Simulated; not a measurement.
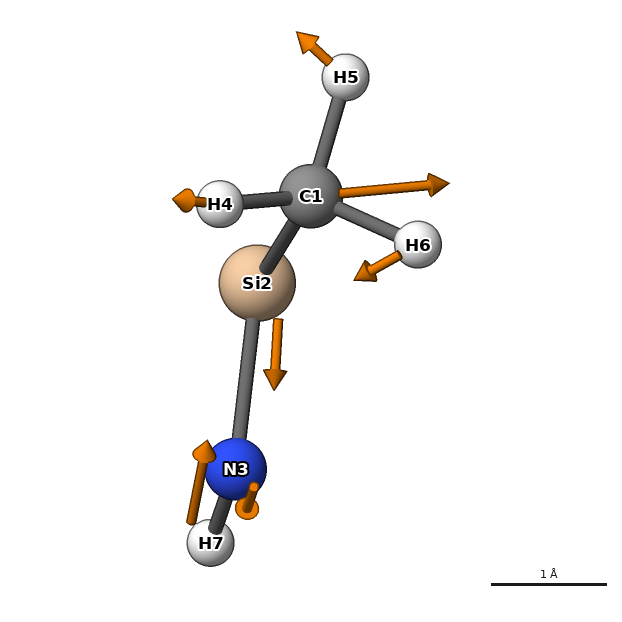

Arrows show the forces on the atoms, 0.7 Å of arrow for 1 eV/Å; forces under a tenth of the largest aren't drawn. The species has charge −1 and is a spin singlet. Level of theory: r2SCANh-D4/def2-TZVPPD.

### Along which bond is the force strongest?

N3–H7, now 1.051 Å: the forces pull its atoms together, so a first step downhill shortens it.

List the force components in the frame of the picture (x right, y up, z towards the viewer), in eV/Å.

```tsv
atom	Fx	Fy	Fz
C1	1.39	0.13	−0.33
Si2	−0.05	−0.90	0.12
N3	−0.12	−0.37	−0.95
H4	−0.41	0.04	0.39
H5	−0.43	0.39	0.10
H6	−0.58	−0.33	−0.20
H7	0.20	1.03	0.88
```

Time and hardware: the r2SCANh-D4/def2-TZVPPD run behind this (7 atoms in its input) needed 3.2 s of wall time on 4 threads (processor not recorded). The program was a development build.
